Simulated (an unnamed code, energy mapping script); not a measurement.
**GdP in the rock-salt structure: exchange couplings from total energies**

How strongly do the moments of GdP in the rock-salt structure couple under r²SCAN+U (3.9 eV)? The plan is to run several orders and fit a Heisenberg model.

Program: the unnamed code. Level of theory: r²SCAN with U = 3.9 eV on Gd f, ortho-atomic projectors; plane waves, U on orthogonalised atomic orbitals unless named otherwise, collinear spin, no spin–orbit coupling. Results are calculated unless marked as measured.

**1. The structure**

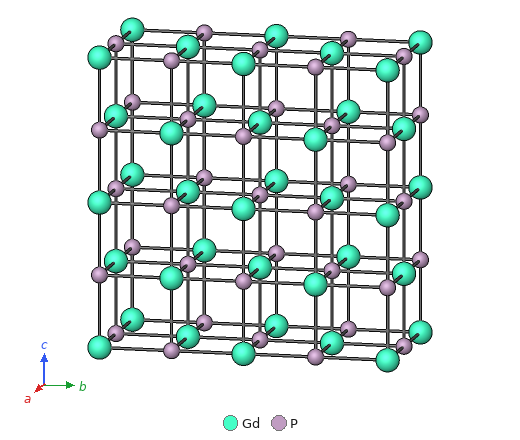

The starting structure, seen slightly off an axis (gadolinium teal, phosphorus pink). 1×2×2 cells are drawn. This picture shows the conventional cell, with its axes. Some periodic images of atoms are drawn too.

This cell was built for the study (rocksalt prototype, lattice guessed from radii), not taken from an experiment; the compound need not form in this structure.

The cell was relaxed beforehand in the unnamed code under PBE with U = 6.9 eV on Gd f, ortho-atomic projectors, from parallel moments.

A Hubbard U penalises fractional filling of the shell. It raises the cost of virtual hops to the neighbours, so couplings that rest on such hops usually weaken.

**2. Probe run**

One run in the crystal's own cell, under PBEsol with U = 6.6 eV on Gd f, ortho-atomic projectors, shows which elements keep a moment. Transition or f elements with 0.3 μB or more enter the spin model; moments induced on other atoms do not.

input.yaml reads:

```yaml
crystal:
  lattice:
    - [0.0, 2.871318687, 2.871318687]
    - [2.871318687, 0.0, 2.871318687]
    - [2.871318687, 2.871318687, 0.0]
  atoms:
    - { symbol: Gd, position: [0.0, 0.0, 0.0], spin: 7.0 }
    - { symbol: P, position: [0.5, 0.5, 0.5] }
magnetization:
  spin_polarized: true
kpoints:
  mp_grid: { grid: [12, 12, 12] }
hamiltonian:
  xc: pbesol
  hubbard:
    sites: [{ species: Gd, l: f, u_eff: 6.6 }]
    projectors: ortho-atomic
scf:
  occupations: { method: fermi_dirac, width: 0.1 }
output:
  eigenvalues: true
```

Started as:

```
> dft run input.yaml --threads 4 --pin off --max-ram 8192MiB --backend cpu --events-out ev --progress --plain --runs-dir out
```

Numbers of over 12 decimals in the logs are rounded to 6 here.

Log:

```text
Engine: dft, aarch64-unknown-linux-gnu
Pseudopotentials: kind: paw
Pseudopotential: Gd, paw, valence charge 18, recommended cutoff 420 eV (normal), Gd.paw
Pseudopotential: P, paw, valence charge 5, recommended cutoff 420 eV (normal), P.paw
Functional definition: PBEsol
  exchange = pbesol_x
  correlation = pbesol_c
Crystal: 2 atoms, lattice volume = 47.345 Å³
Basis set: ecut = 420 eV, 941 PW (Γ)
Bands: 19, of which v1, the nominal top of the filled ones, is band 12 counted from 1 (11 counted from 0)
Symmetry: 48 space group operations
Space group: Fm-3m (ITA 225), of the structure as read, at distance tolerance 3.6e-5 Å
Magnetic group: BNS 225.116 (UNI 1618), of the structure as read, at distance tolerance 3.6e-5 Å
k-points: 72 of 1728
Non-local potential: Gd, projectors of the file, l = 0: 3, l = 1: 2, l = 2: 2, l = 3: 3
Non-local potential: P, projectors of the file, l = 0: 2, l = 1: 2, l = 2: 2
PAW form: soft (Blöchl's): semilocal exchange-correlation on the pseudo side does not see the compensation charge
PAW frozen core: Gd, regenerated for the run's functional, and the local potential with it (the file was generated under x = pbe(κ = 0.804, μ = 0.219515), c = pbe(β = 0.066725))
PAW frozen core: P, regenerated for the run's functional, and the local potential with it (the file was generated under x = pbe(κ = 0.804, μ = 0.219515), c = pbe(β = 0.066725))
PAW one-centre angular grid: Gd, 590 points (default); XC on 64 Gauss nodes
PAW one-centre angular grid: P, 110 points (default); XC on 64 Gauss nodes
Initial density: superposition of atomic densities (chi_scale 0.1, normalization cell, long waves kept (reshape's long-wave potential 0.00 eV rms))
Starting moments: Σ|m| = 7 μB on 1 of 2 sites
Initial wavefunctions: pseudopotential atomic-orbital guess
Functional: x = pbesol(κ = 0.804, μ = 0.123457), c = pbesol(β = 0.046)
iter 1 solved again at ethr=2.97e-3 eV; its pass at ethr=3.10e-3 eV (dr2=6.82e-1 eV) is discarded
SCF iter   1: F=—  HF=-9969.907878 eV  |F-HF|=—  |Δ(HF+E_count)|=         —  Δρ=4.57e-2 (↑1.77e-2 ↓4.57e-2)  dr2=6.81e-1  dr2_m=3.51e-1  M=7.005 μB ∫|m|=7.153 μB  β_m=0.30  ethr=2.97e-3  ⟨swp⟩=1.0  Hψ=17309  notcnv=0
Mixer restart at iter 1: flushing history
preconditioner: auto → Kerker (q_TF=auto, 2.419 Å⁻¹)  [metal: Δε(μ)=0.102 eV  Ē_g=13.328 eV  σ=0.100 eV  W_gap=0.25  n_scr=14 (ndim 8)  ℏωp=24.7 eV  f_vac=0.000  D(μ)=0.15/eV (n_scr^D=0)]
spin=Collinear: Kerker preconditioning applied to the charge; magnetization (m = ρ↑ − ρ↓) channel mixes plain (no charge-response kernel on spin).
[...]
SCF iter   6: F=—  HF=-9971.044462 eV  |F-HF|=—  |Δ(HF+E_count)|=   9.80e-4  Δρ=4.81e-4 (↑4.81e-4 ↓2.07e-4)  dr2=1.45e-4  dr2_m=9.98e-6  M=7.007 μB ∫|m|=7.222 μB  β_m=0.70  ethr=3.28e-6  ⟨swp⟩=2.0  Hψ=4476  notcnv=0  defer=11
SCF iter   7: F=—  HF=-9971.044399 eV  |F-HF|=—  |Δ(HF+E_count)|=   6.23e-5  Δρ=1.04e-4 (↑9.96e-5 ↓1.04e-4)  dr2=1.38e-5  dr2_m=2.76e-8  M=7.007 μB ∫|m|=7.222 μB  β_m=0.79  ethr=6.31e-7  ⟨swp⟩=2.0  Hψ=4964  notcnv=0  defer=13
SCF iter   8: F=—  HF=-9971.044396 eV  |F-HF|=—  |Δ(HF+E_count)|=   3.39e-6  Δρ=2.73e-5 (↑2.55e-5 ↓2.73e-5)  dr2=1.54e-6  dr2_m=9.89e-10  M=7.007 μB ∫|m|=7.222 μB  β_m=0.90  ethr=5.98e-8  ⟨swp⟩=1.9  Hψ=3736  notcnv=0  defer=13
SCF iter   9: F=—  HF=-9971.044396 eV  |F-HF|=—  |Δ(HF+E_count)|=   1.03e-7  Δρ=9.73e-6 (↑9.29e-6 ↓9.73e-6)  dr2=1.97e-7  dr2_m=1.74e-10  M=7.007 μB ∫|m|=7.222 μB  β_m=0.95  ethr=6.69e-9  ⟨swp⟩=2.4  Hψ=4105  notcnv=0  defer=13
SCF iter  10: F=-9971.044396 eV  HF=-9971.044396 eV  |F-HF|=3.83e-9  |Δ(HF+E_count)|=   6.50e-8  Δρ=2.71e-6 (↑2.71e-6 ↓2.45e-6)  dr2=1.64e-8  dr2_m=9.72e-11  M=7.007 μB ∫|m|=7.222 μB  ethr=4.35e-10  ⟨swp⟩=3.1  Hψ=10494  notcnv=0
SCF 1 converged in 10 iterations: F = -9971.044396 eV  dr2 = 1.64e-8
[...]
SCF converged after 10 iterations
Magnetization: 7.0071 μB (15.0035 up, 7.9965 down)
Absolute magnetization: 7.2221 μB (∫|ρ↑−ρ↓|, with the PAW one-centre terms)
Spin contamination: 0.0256 ħ² per cell (⟨S²⟩ above its minimum at these occupations)
Per-site moments (μB) at R_I (Å): [(7.011759, 1.184419), (-0.100569, 1.184419)]
Free energy (F): -9971.044396 eV
Harris-Foulkes:  -9971.044396 eV  (|F-HF|=3.83e-9)
Internal energy: -9971.036163 eV  (E = F + TS)
E sigma→0 (E₀):  -9971.040279 eV
Entropy (-TS):   -0.008234 eV (-4.117 meV/atom)
Fermi energy:    10.875200 eV
--- Per-component energies (eV) ---
  E_band       = -48.040070
  E_kinetic    = 475.351517
  E_local      = -2250.664774  (includes V_loc(G=0)·N_el)
  E_nonlocal   = 321.342048
  E_hartree    = 927.462351
  E_xc         = -294.430223
  E_vxc        = -315.346362  (∫ρ·V_xc dr)
  E_hubbard    = 0.116978  (on-site DFT+U / exact-exchange correction)
  E_vhub       = -22.931576  (the Hubbard potential's part of the band-sum identity)
  E_paw        = -6898.852118  (= ΣΔE_a)
  E_vpaw       = -110.711530  (= ΣTr[D̂ρ^β])
  E_aug_tail   = 0.000003  (compensation charges beyond the density's cutoff)
  E_ewald      = -2252.069213
  E_core_change = 0.707267  (= ΣΔE_core)
  E_smearing   = -0.008234  (= −TS)
  E_closure    = -0.000000  (closes the sum)
  Σ components = -9971.044396   (vs F -9971.044396, Δ=0.00e0)
--- Band table (eV; the first three rows and the last of 144) ---
  k-point 0 ↑: bands = [... 8 lower, 2.9482, 3.0206, 3.0206, 3.0206, 11.5097, 11.5097, 11.5097, 12.0515, ... 3 higher]
  k-point 1 ↑: bands = [... 8 lower, 2.9507, 3.0171, 3.0171, 3.0208, 10.7498, 10.9681, 10.9681, 12.2328, ... 3 higher]
  k-point 2 ↑: bands = [... 8 lower, 2.9586, 3.0076, 3.0076, 3.0212, 9.6319, 10.2268, 10.2268, 12.5848, ... 3 higher]
  k-point 71 ↓: bands = [... 8 lower, 13.7671, 13.7671, 14.7655, 14.7751, 14.7751, 14.8289, 14.8580, 15.1704, ... 3 higher]
Occupation matrices written to <dir>
```

It took 3 s on 4 threads of Arm Neoverse V1, shared host; peak memory 0.47 GiB.

Spin moment in the sphere by atom:

| atom | spin moment in the sphere (μB) |
| --- | --- |
| Gd1 | 7.01 |
| P2 | -0.10 |

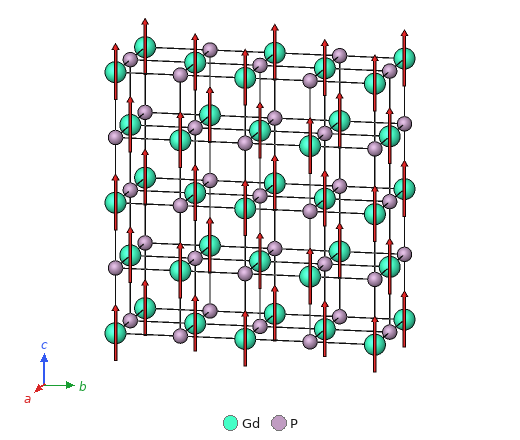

Spin moment in the sphere as arrows, the longest 7.01 μB. Up and down stand for the sign. Arrows give size and sign along the axis of quantisation, drawn up and down the page. 1×2×2 conventional cells are drawn. Some periodic images of atoms are drawn too.

The run ends ferromagnetic; Gd carries the moments.

**3. One set of occupation matrices for all orders**

A corrected shell can settle in several orbital fillings. One parallel run, with an occupation width a fifth wider than the orders use, therefore is to supply the occupation matrices. All orders start from them.

input.yaml, the sections that differ from step 2:

```yaml
hamiltonian:
  xc: r2scan
  hubbard:
    sites: [{ species: Gd, l: f, u_eff: 3.9 }]
    projectors: ortho-atomic
scf:
  occupations: { method: fermi_dirac, width: 0.144 }
# crystal, magnetization, kpoints, output: as in step 2
```

Log:

```text
[...]
Crystal: 2 atoms, lattice volume = 47.345 Å³
Basis set: ecut = 500 eV, 1243 PW (Γ), exchange–correlation on 120×120×120 points (64 copies of the dense FFT grid, shifted against one another)
Bands: 19, of which v1, the nominal top of the filled ones, is band 12 counted from 1 (11 counted from 0)
Symmetry: 48 space group operations
[...]
k-points: 72 of 1728
[...]
Starting moments: Σ|m| = 7 μB on 1 of 2 sites
[...]
SCF iter   1: F=—  HF=-10107.562512 eV  |F-HF|=—  |Δ(HF+E_count)|=         —  Δρ=4.83e-2 (↑2.20e-2 ↓4.83e-2)  dr2=7.68e-1  dr2_τ=1.61e-2  dr2_m=4.21e-1  M=7.006 μB ∫|m|=7.157 μB  β_m=1.00  ethr=3.10e-3  ⟨swp⟩=5.5  Hψ=12965  notcnv=0
[...]
SCF iter  14: F=-10108.864900 eV  HF=-10108.864900 eV  |F-HF|=2.64e-8  |Δ(HF+E_count)|=   3.93e-8  Δρ=2.69e-6 (↑2.69e-6 ↓2.61e-6)  dr2=5.05e-9  dr2_τ=5.03e-10  dr2_m=6.79e-11  M=7.005 μB ∫|m|=7.271 μB  ethr=4.83e-11  ⟨swp⟩=3.2  Hψ=11606  notcnv=0
SCF 1 converged in 14 iterations: F = -10108.864900 eV  dr2 = 5.05e-9
[...]
this state was not tested for a lower state beside it, because the mixer in use, unlike msr1, does not test its closes by its own steps (another_mixer; see scf.mixing.algorithm and scf.lower_state_search)
SCF converged after 14 iterations
Magnetization: 7.0053 μB (15.0026 up, 7.9974 down)
Absolute magnetization: 7.2711 μB (∫|ρ↑−ρ↓|, with the PAW one-centre terms)
[...]
Per-site moments (μB) at R_I (Å): [(7.033852, 1.184419), (-0.124361, 1.184419)]
Free energy (F): -10108.864900 eV
[...]
Internal energy: -10108.851427 eV  (E = F + TS)
E sigma→0 (E₀):  -10108.858164 eV
Entropy (-TS):   -0.013474 eV (-6.737 meV/atom)
Fermi energy:    11.007122 eV
[...]
--- Band table (eV; the first three rows and the last of 144) ---
  k-point 0 ↑: bands = [... 8 lower, 3.9876, 4.0487, 4.0487, 4.0487, 11.5316, 11.5316, 11.5316, 12.3590, ... 3 higher]
  k-point 1 ↑: bands = [... 8 lower, 3.9897, 4.0453, 4.0453, 4.0489, 10.8261, 11.0049, 11.0049, 12.5328, ... 3 higher]
  k-point 2 ↑: bands = [... 8 lower, 3.9956, 4.0362, 4.0362, 4.0493, 9.6991, 10.2418, 10.2418, 12.8939, ... 3 higher]
  k-point 71 ↓: bands = [... 8 lower, 14.0646, 14.0646, 14.9916, 14.9976, 14.9976, 15.0790, 15.0825, 15.5728, ... 3 higher]
Occupation matrices written to <dir>
```

Wall time 7.2 s (4 threads); peak memory 0.61 GiB; 26 s of CPU time.

Numbers from this step:

| Item | Value |
| --- | --- |
| final state | ferromagnetic |
| electrons in the corrected shells | 7.025 e |
| largest moment | 7.034 μB |

**4. Order 1: parallel, cell A of 4 atoms**

The parallel order is the zero of energy for this cell and mesh.

input.yaml reads:

```yaml
crystal:
  lattice:
    - [0.0, -2.871318687, -2.871318687]
    - [-2.871318687, 0.0, -2.871318687]
    - [2.871318687, 2.871318687, -5.742637374]
  atoms:
    - { symbol: Gd, position: [0.5, 0.5, 0.5], spin: 7.0 }
    - { symbol: Gd, position: [0.0, 0.0, 0.0], spin: 7.0 }
    - { symbol: P, position: [0.75, 0.75, 0.75] }
    - { symbol: P, position: [0.25, 0.25, 0.25] }
magnetization:
  spin_polarized: true
kpoints:
  mp_grid: { grid: [11, 11, 11] }
hamiltonian:
  xc: r2scan
  hubbard:
    sites:
      - { species: Gd, l: f, u_eff: 3.9 }
      - { site: 0, l: f, u_eff: 3.9, starting_ns: [{ spin: up, occupation_matrix: gd1_major }, { spin: down, occupation_matrix: gd1_minor }] }
      - { site: 1, l: f, u_eff: 3.9, starting_ns: [{ spin: up, occupation_matrix: gd1_major }, { spin: down, occupation_matrix: gd1_minor }] }
    projectors: ortho-atomic
    occupation_matrices:
      gd1_major:
        matrix:
          - [0.998, 0.0, 0.0, 0.0, 0.0, 0.0, 0.0]
          - [0.0, 0.998, 0.0, 0.0, 0.0, 0.0, 0.0]
          - [0.0, 0.0, 0.998, 0.0, 0.0, 0.0, 0.0]
          - [0.0, 0.0, 0.0, 0.999, 0.0, 0.0, 0.0]
          - [0.0, 0.0, 0.0, 0.0, 0.999, 0.0, 0.0]
          - [0.0, 0.0, 0.0, 0.0, 0.0, 0.998, 0.0]
          - [0.0, 0.0, 0.0, 0.0, 0.0, 0.0, 0.998]
      gd1_minor:
        matrix:
          - [0.009, 0.0, 0.0, 0.0, 0.0, 0.0, 0.0]
          - [0.0, 0.005, 0.0, 0.0, 0.0, -0.003, 0.0]
          - [0.0, 0.0, 0.005, 0.0, 0.0, 0.0, 0.003]
          - [0.0, 0.0, 0.0, 0.003, 0.0, 0.0, 0.0]
          - [0.0, 0.0, 0.0, 0.0, 0.001, 0.0, 0.0]
          - [0.0, -0.003, 0.0, 0.0, 0.0, 0.007, 0.0]
          - [0.0, 0.0, 0.003, 0.0, 0.0, 0.0, 0.007]
scf:
  occupations: { method: fermi_dirac, width: 0.12 }
output:
  eigenvalues: true
  write_density: true
  write_potential: true
  elf: true
  volumetric_format: npy
```

Log:

```text
Warning: crystal.symmetry: narrowed to the stabiliser of the occupation matrices — unitary ops 24 → 8; lowered by the specified shells (site 0, l: f), (site 1, l: f); largest admitted image defect 4.4e-16, smallest excluded 1.0e-3 — at a rounding scale rather than a splitting's, so precision (not physics) most likely lowered the group: (i) a fixed point transcribed at too few decimals — re-emit the block at full precision (to 7 decimals or more, rounded to nearest) from a symmetrised source (a converged report's `n_mat` / `n_mat_spinor`) (of a frozen-density pass: in the run whose state it reads); [rest of the remark cut]
[...]
Crystal: 4 atoms, lattice volume = 94.690 Å³
Basis set: ecut = 500 eV, 2437 PW (Γ), exchange–correlation on 120×120×216 points (64 copies of the dense FFT grid, shifted against one another)
Bands: 36, of which v1, the nominal top of the filled ones, is band 23 counted from 1 (22 counted from 0)
Symmetry: 8 space group operations
k-points: 366 of 1331
[...]
Starting moments: Σ|m| = 14 μB on 2 of 4 sites
[...]
SCF iter   1: F=—  HF=-20217.414491 eV  |F-HF|=—  |Δ(HF+E_count)|=         —  Δρ=5.51e-2 (↑2.21e-2 ↓5.51e-2)  dr2=2.00e0  dr2_τ=4.40e-2  dr2_m=1.03e0  M=14.011 μB ∫|m|=14.325 μB  β_m=1.00  ethr=3.10e-3  ⟨swp⟩=6.2  Hψ=104634  notcnv=0
[...]
SCF iter   5: F=—  HF=-20217.690886 eV  |F-HF|=—  |Δ(HF+E_count)|=   5.45e-2  Δρ=1.78e-3 (↑1.78e-3 ↓8.48e-4)  dr2=2.55e-3  dr2_τ=1.56e-4  dr2_m=4.95e-4  M=14.008 μB ∫|m|=14.545 μB  β_m=1.20  ethr=2.98e-5  ⟨swp⟩=2.0  Hψ=48898  notcnv=0  defer=962
[...]
spin-set hold released at iteration 5 (site moments contracting): the magnetisation degrees of freedom join the quasi-Newton model from the next iteration; the mixer history was flushed
SCF iter   6: F=—  HF=-20217.705244 eV  |F-HF|=—  |Δ(HF+E_count)|=   1.44e-2  Δρ=1.14e-3 (↑1.07e-3 ↓1.14e-3)  dr2=2.71e-3  dr2_τ=3.98e-5  dr2_m=6.18e-6  M=14.008 μB ∫|m|=14.550 μB  β_m=1.20  ethr=5.54e-6  ⟨swp⟩=2.0  Hψ=47264  notcnv=0  defer=962  κ⁻¹=1.0e0(r=1)
[...]
SCF iter  16: F=-20217.725967 eV  HF=-20217.725967 eV  |F-HF|=2.28e-8  |Δ(HF+E_count)|=   1.04e-8  Δρ=7.17e-7 (↑7.17e-7 ↓5.22e-7)  dr2=4.59e-10  dr2_τ=6.19e-11  dr2_m=4.14e-11  M=14.008 μB ∫|m|=14.543 μB  ethr=8.05e-12  ⟨swp⟩=3.5  Hψ=68395  notcnv=0
SCF 1 converged in 16 iterations: F = -20217.725967 eV  dr2 = 4.59e-10
[...]
SCF converged after 16 iterations
Magnetization: 14.0078 μB (30.0039 up, 15.9961 down)
Absolute magnetization: 14.5429 μB (∫|ρ↑−ρ↓|, with the PAW one-centre terms)
[...]
Per-site moments (μB) at R_I (Å): [(7.033687, 1.184419), (7.033687, 1.184419), (-0.125157, 1.184419), (-0.125157, 1.184419)]
Free energy (F): -20217.725967 eV
[...]
Internal energy: -20217.709266 eV  (E = F + TS)
E sigma→0 (E₀):  -20217.717616 eV
Entropy (-TS):   -0.016701 eV (-4.175 meV/atom)
Fermi energy:    11.000540 eV
[...]
--- Specified on-site occupations, and those of the state reported ---
  electrons in the specified blocks: 14.0500 specified, 14.0509 found
  site 1 (l=f) ↓: largest change of an orbital's occupation 0.0006; electrons 0.0370 specified, 0.0361 found; spectral distance 0.0009
[...]
site 0 (l=f) ↑: largest change of an orbital's occupation 0.0006; electrons 6.9880 specified, 6.9893 found; spectral distance 0.0011
[...]
--- Band table (eV; the first three rows and the last of 732) ---
  k-point 0 ↑: bands = [... 19 lower, 4.0479, 4.0479, 4.0479, 4.0502, 4.1665, 6.5848, 8.6981, 8.6981, ... 9 higher]
  k-point 1 ↑: bands = [... 19 lower, 4.0469, 4.0469, 4.0480, 4.0501, 4.1495, 6.6724, 8.7285, 8.7285, ... 9 higher]
  k-point 2 ↑: bands = [... 19 lower, 4.0439, 4.0439, 4.0481, 4.0500, 4.1085, 6.9196, 8.8193, 8.8193, ... 9 higher]
  k-point 365 ↓: bands = [... 19 lower, 14.8317, 14.9225, 14.9372, 14.9610, 14.9673, 14.9871, 14.9907, 15.0813, ... 9 higher]
Occupation matrices written to <dir>
```

It took 2.5 min on 4 threads; peak memory 2.7 GiB.

Spin moment in the sphere by atom:

| atom | spin moment in the sphere (μB) |
| --- | --- |
| Gd1 | 7.03 |
| Gd2 | 7.03 |
| P3 | -0.13 |
| P4 | -0.13 |

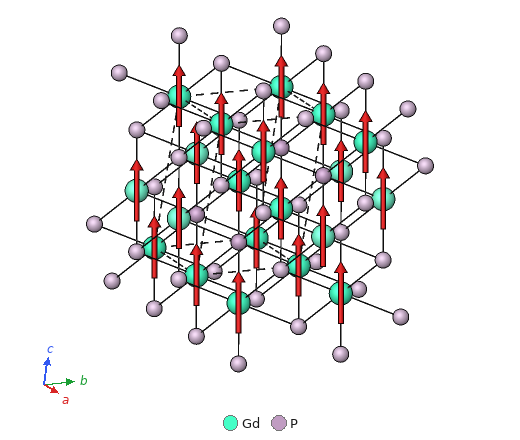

Spin moment in the sphere as arrows, the longest 7.03 μB. Up and down stand for the sign. Arrows give size and sign along the axis of quantisation, drawn up and down the page. 2×1×1 cells are drawn. Some periodic images of atoms are drawn too.

The run ends ferromagnetic.

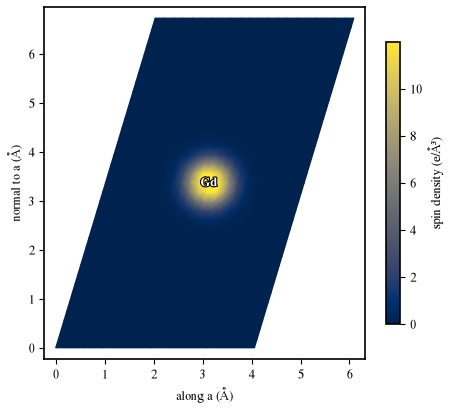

Spin density in the ac plane at fractional y = 0.000, with atoms of Gd within 0.2 Å of it. The map starts off the cell's origin, so that atoms lie inside it.

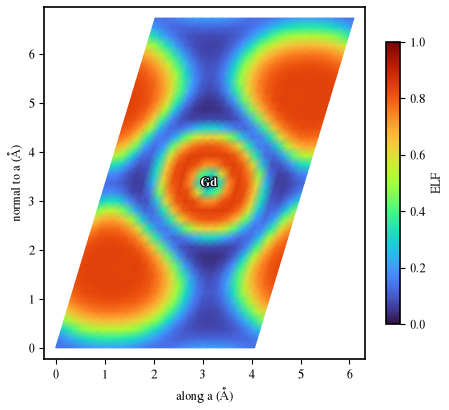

ELF in the ac plane at fractional y = 0.000, with atoms of Gd within 0.2 Å of it. It is the smooth field of the valence electrons, not physical close to the nuclei. The map starts off the cell's origin, so that atoms lie inside it.

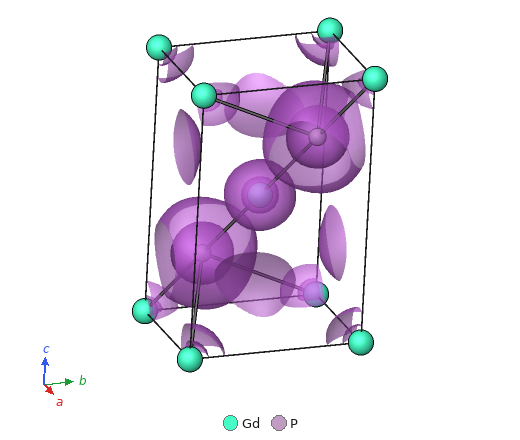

Surface of ELF = 0.77. Bonds to atoms that aren't drawn are left out.

(Part 1 of 3 ends here.)

[Logs and program files are shortened in this print: banners, set-up blocks, solver, clock and traceback lines can be left out without a mark of their own.]

[Logs are printed without paths, hosts, clocks, repeated set-up lines and the standing remarks that a program may print on its own settings, such as how far it seeks lower states.]

[Hosts, paths, dates, database ids (printed as entryN), source tags and the programs' standing remarks are cut or masked in the printed files.]

[Where a cell is said to come from a database of computed structures, the database is the Materials Project.]
